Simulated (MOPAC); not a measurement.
# CH5N (methylamine) at RM1

Aim: the vertical ionisation energy of CH5N (methylamine) at RM1, from 2 runs. 

The results are computed with MOPAC 23.2.5.

2 further runs of the same task are left out: 2 set aside as unsound or not needed.

## 1. The structure to begin with

CH5N: 7 atoms, total charge 0, spin state singlet. SMILES: `CN`. Geometry: optimised at RM1.

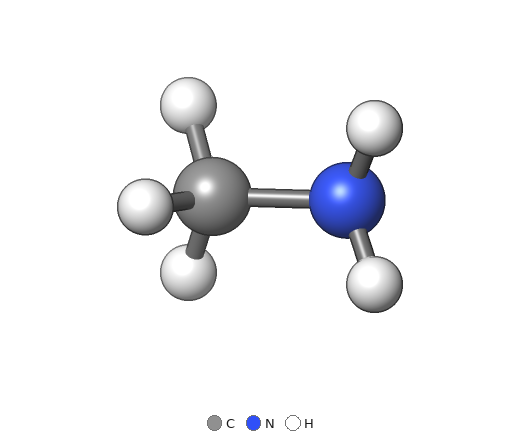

The structure, seen from a chosen angle (carbon grey, nitrogen blue, hydrogen white).

## 2. Vibrational wavenumbers at RM1

mol.mop

```
rm1 thermo(298,398,100) force threads=1 aux(precision=6)
CH5N frequencies

C     -0.475591 1    -0.138295 1    -0.280959 1
N      0.804346 1     0.379574 1     0.184406 1
H     -1.014665 1    -0.817775 1     0.410677 1
H     -0.341311 1    -0.698291 1    -1.224191 1
H     -1.168346 1     0.694237 1    -0.500710 1
H      1.491016 1    -0.349824 1     0.343652 1
H      0.719395 1     0.953509 1     1.016451 1
```

Run with:

```
$ mopac mol.mop
```

mol.out, cut to the lines that bear on the results:

```text
MOPAC v23.2.5
RM1 CALCULATION RESULTS
[...]
           Empirical Formula: C H5 N  =     7 atoms
      MOLECULAR POINT GROUP   :   Cs
[...]
 DIPOLE           X         Y         Z       TOTAL
 POINT-CHG.    -0.378     0.441    -0.002     0.581
 HYBRID        -0.062     0.970    -0.002     0.972
 SUM           -0.441     1.411    -0.004     1.478
          GRADIENT NORM =   0.06795
[...]
          ZERO POINT ENERGY      37.901 KCAL/MOL
[...]
 FREQUENCY           257.11         N 2 -- H 7         +24.0% (156.4%)      1.9%
[...]
 FREQUENCY           690.23         N 2 -- H 7         +39.1% ( 73.1%)      1.0%
[...]
 FREQUENCY          2968.30         C 1 -- H 5         +48.9% ( 72.0%)     97.0%
[...]
 FREQUENCY          3014.19         C 1 -- H 4         +42.9% ( 63.9%)     97.3%
[...]
 FREQUENCY          3329.47         N 2 -- H 7         +49.6% ( 71.8%)     97.0%
[...]
 FREQUENCY          3343.44         N 2 -- H 6         +49.8% ( 69.6%)     98.3%
[...]
   TEMP. (K)   PARTITION FUNCTION   H.O.F.    ENTHALPY  HEAT CAPACITY ENTROPY
                                   KCAL/MOL   CAL/MOLE    CAL/K/MOL  CAL/K/MOL
 298.00  VIB.     0.1500D+01                   460.3817     4.2273     2.3502
         ROT.     0.3836D+04                   888.2803     2.9808    19.3796
         INT.     0.5753D+04                  1348.6620     7.2081    21.7298
         TRA.     0.1673D+27                  1480.4672     4.9680    36.2302
         TOT.                       -4.230    2829.1292    12.1762    57.9600
 298.00  VIB.     0.1500D+01                   460.3817     4.2273     2.3502
         ROT.     0.3836D+04                   888.2803     2.9808    19.3796
[...]
           FORCE CONSTANT IN CARTESIAN COORDINATES (Millidynes/A)
    ATOM   CHEMICAL       X               Y               Z
   NUMBER   SYMBOL  FORCE CONSTANT  FORCE CONSTANT  FORCE CONSTANT
      1       C        8.360692        7.248351        7.954064
      2       N        8.580582        2.451666        9.347470
      3       H        1.542770        4.025877        0.553699
      4       H        1.180430        1.582857        3.418454
      5       H        1.180453        1.600554        3.400734
      6       H        1.739488        1.107423        4.606625
      7       H        1.739454        1.088996        4.625087
[...]
 * JOB ENDED NORMALLY *
[...]
```

Wall time 0.06 s (1 thread of Arm Neoverse N1, shared host).

## 3. The doublet cation: the energy at RM1

run.mop

```
RM1 CHARGE=1 1SCF UHF DOUBLET DISP THREADS=1 AUX(PRECISION=6)
CH5N

C -0.475591 1 -0.138295 1 -0.280959 1
N 0.804346 1 0.379574 1 0.184406 1
H -1.014665 1 -0.817775 1 0.410677 1
H -0.341311 1 -0.698291 1 -1.224191 1
H -1.168346 1 0.694237 1 -0.500710 1
H 1.491016 1 -0.349824 1 0.343652 1
H 0.719395 1 0.953509 1 1.016451 1
```

Run with:

```
$ mopac run.mop
```

run.out, cut to the lines that bear on the results:

```text
MOPAC v23.2.5
RM1 CALCULATION RESULTS
[...]
           Empirical Formula: C H5 N  =     7 atoms
      MOLECULAR POINT GROUP   :   Cs
[...]
     SCF FIELD WAS ACHIEVED
[...]
                              SUM =        198.03905 KCAL/MOL = FINAL HEAT OF FORMATION
          TOTAL ENERGY            =       -397.77800 EV
          ELECTRONIC ENERGY       =       -993.57498 EV
          CORE-CORE REPULSION     =        595.79698 EV
          COSMO AREA              =         70.85 SQUARE ANGSTROMS
          COSMO VOLUME            =         51.70 CUBIC ANGSTROMS
          IONIZATION POTENTIAL    =         19.097461 EV
          ALPHA SOMO LUMO (EV)    =        -19.097 -4.992
          BETA  SOMO LUMO (EV)    =        -19.259 -8.205
          NO. OF ALPHA ELECTRONS  =          7
          NO. OF BETA  ELECTRONS  =          6
          MOLECULAR WEIGHT        =         31.0572         POINT GROUP:  Cs
[...]
                             CARTESIAN COORDINATES
   1    C       -0.475591000    -0.138295000    -0.280959000
   2    N        0.804346000     0.379574000     0.184406000
   3    H       -1.014665000    -0.817775000     0.410677000
   4    H       -0.341311000    -0.698291000    -1.224191000
   5    H       -1.168346000     0.694237000    -0.500710000
   6    H        1.491016000    -0.349824000     0.343652000
   7    H        0.719395000     0.953509000     1.016451000
           Empirical Formula: C H5 N  =     7 atoms
      MOLECULAR POINT GROUP   :   Cs
[...]
              NET ATOMIC CHARGES AND DIPOLE CONTRIBUTIONS
  ATOM NO.   TYPE          CHARGE      No. of ELECS.   s-Pop       p-Pop
    1          C          -0.204517        4.2045     1.16893     3.03558
    2          N           0.084968        4.9150     1.51974     3.39530
    3          H           0.217181        0.7828     0.78282
    4          H           0.177417        0.8226     0.82258
    5          H           0.177238        0.8228     0.82276
    6          H           0.273835        0.7262     0.72616
    7          H           0.273879        0.7261     0.72612
 DIPOLE           X         Y         Z       TOTAL
 POINT-CHG.     0.549    -0.303     1.215     1.367
 HYBRID         0.279     0.045     0.232     0.366
 SUM            0.828    -0.258     1.447     1.687
[...]
                    (S**2)  =    0.765437
[...]
 * JOB ENDED NORMALLY *
[...]
```

Wall time 0.04 s (1 thread of Arm Neoverse N1, shared host).

## 4. Summary of results

Level: RM1.

```
                                          quantity           value
                     run 2, RM1: heat of formation   -4.2 kcal/mol
            run 2, RM1: lowest harmonic wavenumber        257 cm⁻¹
           run 2, RM1: highest harmonic wavenumber       3343 cm⁻¹
                     run 2, RM1: zero-point energy    158.6 kJ/mol
                      doublet cation: total energy    -14.61807 Eh
        doublet cation: HOMO energy (over α and β)       -19.10 eV
        doublet cation: LUMO energy (over α and β)        -8.21 eV
                 doublet cation: heat of formation  198.0 kcal/mol
                              doublet cation: ⟨S²⟩           0.765
vertical ionisation energy (to the doublet cation)        8.771 eV
```

In words: The vertical ionisation energy comes to 8.77 eV (202 kcal/mol). All 15 modes (run 2, RM1) are real, so the shape is a minimum at this level.
